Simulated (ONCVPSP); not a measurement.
**Pseudopotential generation for Ni: ONCV, LDA (Perdew-Wang 92)**

Do these settings give a usable potential? It is generated, then checked for transferability, scattering, ghosts and hardness.

The numbers are computed with ONCVPSP 4.0.1.1 (patched build) (LDA (Perdew-Wang 92), scalar-relativistic, spin-unpolarised reference atom).

**1. The design**

Typed settings, in words:

```
element                 : nickel (Ni, Z = 28)
type                    : optimised norm-conserving Vanderbilt (ONCV)
frozen core             : [Ne] 3s2
valence charge          : 16
reference configuration : 3p6 3d8 4s2
partial waves           : 4s: rc 1.95 bohr, ncon 3, nbas 6, qcut 3.3 1/bohr, 2 projectors, debl 0.9 Ha; 3p: rc 0.90 bohr, ncon 3, nbas 6, qcut 13.3 1/bohr, 3 projectors, debl 1.5 Ha; 3d: rc 1.15 bohr, ncon 4, nbas 8, qcut 16.1 1/bohr, 2 projectors, debl 3.8 Ha; f scattering state at 0.24 Ha: rc 1.75 bohr, ncon 4, nbas 7, qcut 6.1 1/bohr, 2 projectors, debl 2.9 Ha
local potential         : polynomial inside 0.90 bohr (lpopt 3, dvloc0 0 Ha)
core correction         : Teter function, fcfact 6, rcfact 1.7
```

**2. The generation run**

Input file Ni.dat:

```
# ATOM AND REFERENCE CONFIGURATION
# atsym  z   nc   nv     iexc    psfile
  Ni 28.00    4    3  -001012      upf
#
#   n    l    f
    1    0    2.00
    2    0    2.00
    2    1    6.00
    3    0    2.00
    3    1    6.00
    3    2    8.00
    4    0    2.00
#
# PSEUDOPOTENTIAL AND OPTIMIZATION
# lmax
    3
#
#   l,   rc,      ep,       ncon, nbas, qcut
    0    1.95    0.00    3    6    3.30
    1    0.90    0.00    3    6   13.30
    2    1.15    0.00    4    8   16.10
    3    1.75    0.24    4    7    6.10
#
# LOCAL POTENTIAL
# lloc, lpopt,  rc(5),   dvloc0
    4    3    0.90    0.00
#
# VANDERBILT-KLEINMAN-BYLANDER PROJECTORs
# l, nproj, debl
    0    2    0.90
    1    3    1.50
    2    2    3.80
    3    2    2.90
#
# MODEL CORE CHARGE
# icmod, fcfact, rcfact
    3    6.00    1.70
#
# LOG DERIVATIVE ANALYSIS
# epsh1, epsh2, depsh
   -4.00    5.00    0.02
#
# OUTPUT GRID
# rlmax, drl
    6.00    0.01
#
# TEST CONFIGURATIONS
# ncnf
    4
# nvcnf
#   n    l    f
    3
    3    1    6.00
    3    2    8.00
    4    0    1.00
#
    3
    3    1    6.00
    3    2    8.00
    4    0    0.00
#
    3
    3    1    6.00
    3    2    7.00
    4    0    0.00
#
    3
    3    1    5.00
    3    2    8.00
    4    0    2.00
#
```

Run with:

```console
$ oncvpsp.x < Ni.dat > Ni.out
```

The output, Ni.out (without the consistency checks and plot data):

```text
ONCVPSP  (Optimized Norm-Conservinng Vanderbilt PSeudopotential)
scalar-relativistic version 4.0.1.1, modified

#   n    l    f        energy (Ha)
    1    0    2.00    -3.0116500E+02
    2    0    2.00    -3.6008068E+01
    2    1    6.00    -3.1022103E+01
    3    0    2.00    -4.0608346E+00
    3    1    6.00    -2.6187495E+00
    3    2    8.00    -3.3590010E-01
    4    0    2.00    -2.1533508E-01

Reference configufation results
  iterations    33
  all-electron total energy (Ha)   -1.51806003D+03

Begin loop to  construct optimized pseudo wave functions
and semi-local pseudopoentials for all angular momenta

   Wellstate for l =  0  n =  5
     eigenvalue =   0.6847
     asymptotic potential =   1.1847
     half-point radius =  4.2675

Calculating optimized projector #   1

 for l=   0

    Fraction of norm inside rc  0.234910
    Optimizing pswf for qcut=   3.29 a_B^-1,  ecut=   5.42 Ha
    Residual kinetic energy error=  6.23D-04 Ha

    Energy error per electron        Cutoff
         Ha          eV             Ha
         0.01000     0.27211        3.14
         0.00100     0.02721        5.15
         0.00010     0.00272       16.22
         0.00001     0.00027       25.50

Calculating optimized projector #   2

 for l=   0

    Fraction of norm inside rc  0.194759
    Optimizing pswf for qcut=   3.29 a_B^-1,  ecut=   5.42 Ha
    Residual kinetic energy error=  1.56D-03 Ha

    Energy error per electron        Cutoff
         Ha          eV             Ha
         0.01000     0.27211        4.03
         0.00100     0.02721        5.98
         0.00010     0.00272       30.33
         0.00001     0.00027       51.93

WARNING wellstate: negative energy specified for n= 4 l=  1
WARNING scattering state with energy  0.25000000
WARNING will be used for the first projector

   Wellstate for l =  1  n =  4
     eigenvalue =   0.2500
     asymptotic potential =   0.7500
     half-point radius =  3.1718

   Wellstate for l =  1  n =  5
     eigenvalue =   1.7500
     asymptotic potential =   2.2500
     half-point radius =  3.1216

Calculating optimized projector #   1

 for l=   1

    Fraction of norm inside rc  0.701415
    Optimizing pswf for qcut=  13.28 a_B^-1,  ecut=  88.19 Ha
    Residual kinetic energy error=  3.87D-06 Ha

    Energy error per electron        Cutoff
         Ha          eV             Ha
         0.01000     0.27211       31.13
         0.00100     0.02721       38.73
         0.00010     0.00272       65.98
         0.00001     0.00027       81.03

Calculating optimized projector #   2

 for l=   1

    Fraction of norm inside rc  0.042679
    Optimizing pswf for qcut=  13.28 a_B^-1,  ecut=  88.19 Ha
    Residual kinetic energy error=  7.39D-07 Ha

    Energy error per electron        Cutoff
         Ha          eV             Ha
         0.01000     0.27211       23.97
         0.00100     0.02721       32.97
         0.00010     0.00272       41.60
         0.00001     0.00027       72.74

Calculating optimized projector #   3

 for l=   1

    Fraction of norm inside rc  0.035198
    Optimizing pswf for qcut=  13.28 a_B^-1,  ecut=  88.19 Ha
    Residual kinetic energy error=  1.23D-06 Ha

    Energy error per electron        Cutoff
         Ha          eV             Ha
         0.01000     0.27211       25.12
         0.00100     0.02721       33.97
         0.00010     0.00272       43.58
         0.00001     0.00027       75.54

   Wellstate for l =  2  n =  5
     eigenvalue =   3.4641
     asymptotic potential =   3.9641
     half-point radius =  2.6132

Calculating optimized projector #   1

 for l=   2

    Fraction of norm inside rc  0.695667
    Optimizing pswf for qcut=  16.11 a_B^-1,  ecut= 129.81 Ha
    Residual kinetic energy error=  2.16D-07 Ha

    Energy error per electron        Cutoff
         Ha          eV             Ha
         0.01000     0.27211       71.55
         0.00100     0.02721       86.50
         0.00010     0.00272       98.44
         0.00001     0.00027      108.85

Calculating optimized projector #   2

 for l=   2

    Fraction of norm inside rc  0.078229
    Optimizing pswf for qcut=  16.11 a_B^-1,  ecut= 129.81 Ha
    Residual kinetic energy error=  7.33D-08 Ha

    Energy error per electron        Cutoff
         Ha          eV             Ha
         0.01000     0.27211       69.89
         0.00100     0.02721       87.42
         0.00010     0.00272      101.13
         0.00001     0.00027      112.64

   Wellstate for l =  3  n =  4
     eigenvalue =   0.2400
     asymptotic potential =   0.7400
     half-point radius = 11.9993

   Wellstate for l =  3  n =  5
     eigenvalue =   3.1400
     asymptotic potential =   3.6400
     half-point radius =  3.0785

Calculating optimized projector #   1

 for l=   3

    Fraction of norm inside rc  0.000330
    Optimizing pswf for qcut=   6.10 a_B^-1,  ecut=  18.59 Ha
    Residual kinetic energy error=  1.87D-07 Ha

    Energy error per electron        Cutoff
         Ha          eV             Ha
         0.01000     0.27211        0.59
         0.00100     0.02721        1.11
         0.00010     0.00272        3.14
         0.00001     0.00027        8.43

Calculating optimized projector #   2

 for l=   3

    Fraction of norm inside rc  0.285969
    Optimizing pswf for qcut=   6.10 a_B^-1,  ecut=  18.59 Ha
    Residual kinetic energy error=  5.43D-03 Ha

    Energy error per electron        Cutoff
         Ha          eV             Ha
         0.01000     0.27211       16.89
         0.00100     0.02721       23.41
         0.00010     0.00272       64.67
         0.00001     0.00027       79.77

Construct Vanderbilt / Kleinmman-Bylander projectors

B matrix Hermiticity error, ll=   0
   1   2    3.6789E-05

  Orthonormal projector coefficients  7.3816E+00  6.1906E-01

B matrix Hermiticity error, ll=   1
   1   2    3.7128E-04
   1   3   -5.6348E-04
   2   3    6.0879E-05

  Orthonormal projector coefficients  4.1752E+00  5.3388E-01 -4.5309E-01

B matrix Hermiticity error, ll=   2
   1   2   -4.1966E-04

  Orthonormal projector coefficients -1.6038E+01 -3.6790E+00

B matrix Hermiticity error, ll=   3
   1   2    3.8697E-06

  Orthonormal projector coefficients -6.5784E+00 -3.6392E+00

Model core correction analysis
  based on d2Exc/dn_idn_j

d2excae - all-electron derivatives

   -3.729596D-02   -2.854076D-02   -2.654563D-03
   -2.854094D-02   -2.592944D-02   -6.832476D-03
   -2.654503D-03   -6.831223D-03   -2.949900D-02

d2excps - pseudofunction derivatives with no core correction

   -4.453439D-02   -3.592671D-02   -2.365790D-03
   -3.592703D-02   -3.124503D-02   -6.847348D-03
   -2.365728D-03   -6.846098D-03   -2.967573D-02

rms 2nd derivative error    4.594144E-03

rmatch, rhocmatch    0.3848   55.2999

Teter function model core charge with specified parameters

d2excps - pseudofunction derivatives with core correction

   -3.608628D-02   -2.968658D-02   -2.327783D-03
   -2.968673D-02   -2.651984D-02   -6.818764D-03
   -2.327717D-03   -6.817512D-03   -2.967532D-02

rms 2nd derivative error    7.213138E-04

Pseudoatom total energy -127.170592

Diagnostic tests using Vanderbilt-Kleinman-Bylander pseudopotentials
  1 or more projectors used as specified by nproj input data

   l    rcore       rmatch      e in        delta e   norm test  slope test

   0   1.9583692   2.0178295  -0.2153351   0.0000090   1.0000271   0.9997995
   0   1.9583692   2.0178295   0.6846649   0.0001052   1.0000843   1.0000843

   1   0.9052219   0.9327064  -2.6187495  -0.0000181   1.0001981   1.0002615
   1   0.9052219   0.9327064   0.2500000   0.0000459   1.0004635   1.0004635
   1   0.9052219   0.9327064   1.7500000   0.0000636   1.0005605   1.0005605

   2   1.1568373   1.1919613  -0.3359001  -0.0000052   1.0001152   1.0001243
   2   1.1568373   1.1919613   3.4640999   0.0001008   1.0002967   1.0002967

   3   1.7584536   1.8118441   0.2400000   0.0000145   1.0000300   1.0000300
   3   1.7584536   1.8118441   3.1400000   0.0000280   1.0002318   1.0002318

 Testing for bound ghosts
   n   l    E NL Schr. Eq   E Basis Diag.   E Cutoff

       0                       -1.882438     32.43  WARNING - GHOST(-)
   1   0       -0.215326       -0.203196     32.43

   2   1       -2.618768       -2.617162    271.25

   3   2       -0.335905       -0.327221    257.35

 Testing for highly-localized positive-energy ghosts
       l    <radius>/rc     E Basis Diag.   E Cutoff

Test configuration 0

   n   l     f        eae           eps        diff
   1   0  2.0000 -301.16499621
   2   0  2.0000  -36.00806778
   2   1  6.0000  -31.02210308
   3   0  2.0000   -4.06083458
   3   1  6.0000   -2.61874951   -2.61876764   -1.81D-05
   3   2  8.0000   -0.33590010   -0.33590527   -5.17D-06
   4   0  2.0000   -0.21533508   -0.21532612    8.96D-06

    Total energies and differences
      AE_ref= -1.51806003D+03  AE_tst= -1.51806003D+03  dif=  0.00D+00
      PS_ref= -1.27170592D+02  PS_tst= -1.27170592D+02  dif= -1.42D-14
      PSP excitation error=  1.42D-14

Test configuration 1

   n   l     f        eae           eps        diff
   1   0  2.0000 -301.50453291
   2   0  2.0000  -36.34041251
   2   1  6.0000  -31.35507187
   3   0  2.0000   -4.39856387
   3   1  6.0000   -2.95686622   -2.95452411    2.34D-03
   3   2  8.0000   -0.67117590   -0.66981030    1.37D-03
   4   0  1.0000   -0.49632983   -0.49684878   -5.19D-04

    Total energies and differences
      AE_ref= -1.51806003D+03  AE_tst= -1.51770746D+03  dif=  3.53D-01
      PS_ref= -1.27170592D+02  PS_tst= -1.26817774D+02  dif=  3.53D-01
      PSP excitation error= -2.41D-04

Test configuration 2

   n   l     f        eae           eps        diff
   1   0  2.0000 -301.89807023
   2   0  2.0000  -36.72270517
   2   1  6.0000  -31.73833666
   3   0  2.0000   -4.78763583
   3   1  6.0000   -3.34620687   -3.34024611    5.96D-03
   3   2  8.0000   -1.05508246   -1.05158661    3.50D-03

    Total energies and differences
      AE_ref= -1.51806003D+03  AE_tst= -1.51705871D+03  dif=  1.00D+00
      PS_ref= -1.27170592D+02  PS_tst= -1.26167886D+02  dif=  1.00D+00
      PSP excitation error= -1.39D-03

Test configuration 3

   n   l     f        eae           eps        diff
   1   0  2.0000 -302.64992471
   2   0  2.0000  -37.49529491
   2   1  6.0000  -32.50886414
   3   0  2.0000   -5.51529643
   3   1  6.0000   -4.06588002   -4.06049199    5.39D-03
   3   2  7.0000   -1.74158158   -1.73629874    5.28D-03

    Total energies and differences
      AE_ref= -1.51806003D+03  AE_tst= -1.51566947D+03  dif=  2.39D+00
      PS_ref= -1.27170592D+02  PS_tst= -1.24782978D+02  dif=  2.39D+00
      PSP excitation error=  2.95D-03

Test configuration 4

   n   l     f        eae           eps        diff
   1   0  2.0000 -301.96662283
   2   0  2.0000  -36.70013327
   2   1  6.0000  -31.72720157
   3   0  2.0000   -4.69210841
   3   1  5.0000   -3.24302325   -3.24798962   -4.97D-03
   3   2  8.0000   -0.92199355   -0.92807044   -6.08D-03
   4   0  2.0000   -0.56498400   -0.56190413    3.08D-03

    Total energies and differences
      AE_ref= -1.51806003D+03  AE_tst= -1.51514139D+03  dif=  2.92D+00
      PS_ref= -1.27170592D+02  PS_tst= -1.24248752D+02  dif=  2.92D+00
      PSP excitation error= -3.20D-03
```

Wall time 6.4 s (1 thread of Neoverse-N1, shared host).

The projector energies used in the p channel were -2.619, 0.250, 1.750 Ha; the program set a typed value aside.

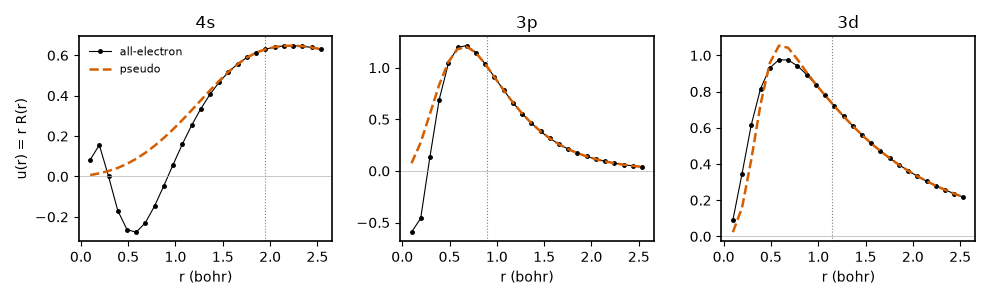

All-electron and pseudo partial waves (4s, 3p, 3d), with the matching radii dotted. The curves join 26 sampled radii, too few to resolve the innermost nodes.

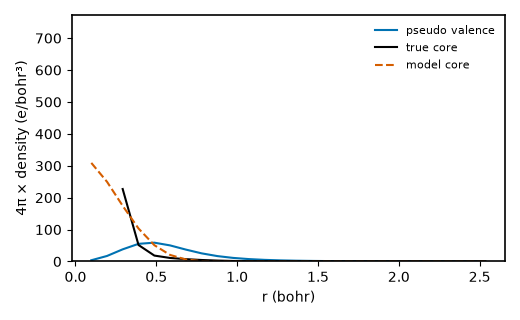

Valence density, true core and model core. The true core is left out near the nucleus, where the program caps it.

**3. Transferability, from the output's test configurations**

Energies count from the reference configuration 3p6 3d8 4s2; the error is all-electron less pseudo.

| valence configuration | charge | ΔE all-electron (eV) | error AE − PS (meV) |
| --- | --- | --- | --- |
| 3p6 3d8 4s1 | +1 | 9.594 | -6.6 |
| 3p6 3d8 4s0 | +2 | 27.247 | -38 |
| 3p6 3d7 4s0 | +3 | 65.051 | +80 |
| 3p5 3d8 4s2 | +1 | 79.420 | -87 |

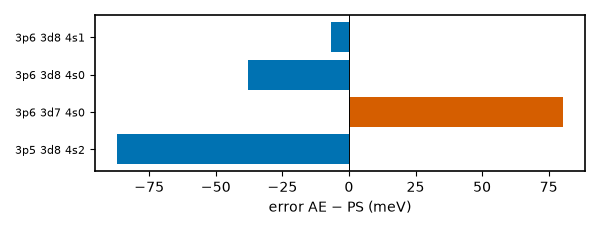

Error of the potential in each test configuration.

**4. Scattering by logarithmic derivatives**

Taken from the files of the generation run. The phase is arctan(r·R′/R) of the radial function R, unwrapped, with energies in Ha. A pole is an energy at which the radial function vanishes at the test radius. The pseudo phase is shifted by a multiple of π to meet the all-electron one at the reference energy. Levels narrower than the energy grid can be missing from the poles. The last column is the largest difference on the grid between −0.5 and +0.5 Ha.

| channel | radius (bohr) | reference (Ha) | poles AE | poles PS | window around the reference with phases within 0.05 rad (Ha) | largest difference near zero (rad) |
| --- | --- | --- | --- | --- | --- | --- |
| s | 1.98 | -0.22 | 2.04 | -1.88, 2.03 | -1.8 to 3.6 | 0.000 |
| p | 0.92 | -2.62 | 1.29 | 1.29 | the whole range | 0.000 |
| d | 1.17 | -0.34 | 1.00 | 1.00 | the whole range | 0.000 |
| f | 1.78 | 0.24 | 4.79 | 4.77 | the whole range | 0.000 |

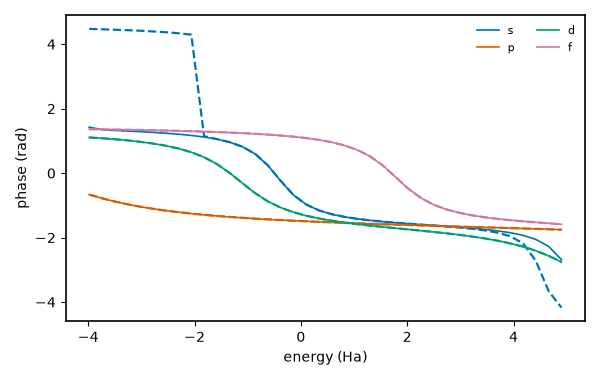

Phases by channel: all-electron solid, pseudo dashed.

**5. Convergence and ghost test**

From the same output: the cutoffs (Ha) at which the residual kinetic energy of the hardest occupied pseudo-wave falls to 1 and 0.1 mHa per electron are 86 Ha and 98 Ha.

The program's own ghost test: GHOST(-) flagged for s at -51.2 eV; no localised positive-energy state flagged.

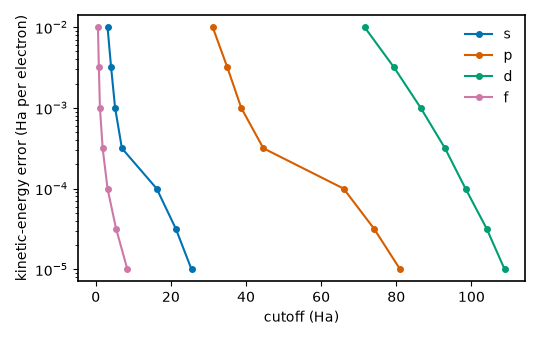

Convergence profile of the first projector's wave in each channel.

**6. What came out**

| quantity | value |
| --- | --- |
| cutoffs for 1 and 0.1 mHa per electron, occupied waves | 86 Ha and 98 Ha |
| bound ghosts | s at -51.22 eV |
| GHOST(+) flags | none at low energy |
| largest test error (AE − PS) | -87 meV, for 3p5 3d8 4s2 |
| largest phase difference near zero energy, channels read | 0.000 rad |
| rms error of d²Exc/dn², without and with the model core | 4.59 and 0.72 mHa |
| projector energies reset by the program | p: -2.619, 0.250, 1.750 Ha |

In words: It has a bound ghost (s), a state that the atom doesn't have, and that rules the file out. By total energies transferability is fair: the largest error is 87 meV on 79.4 eV, for 3p5 3d8 4s2. That test lies far up in energy; among those under 40 eV, nearer to bonding, the largest error is 38 meV. By its cutoff, 86 Ha for the looser tolerance, it is very hard. At the looser tolerance the 3d wave is the slowest; 3p needs 39 Ha. Near zero energy the phases of the channels with partial waves agree within 0.001 rad. The pseudo curves have a pole with no partner nearby in the atom's: s at -1.88 Ha. These are tests on the free atom; a crystal test is still owed.
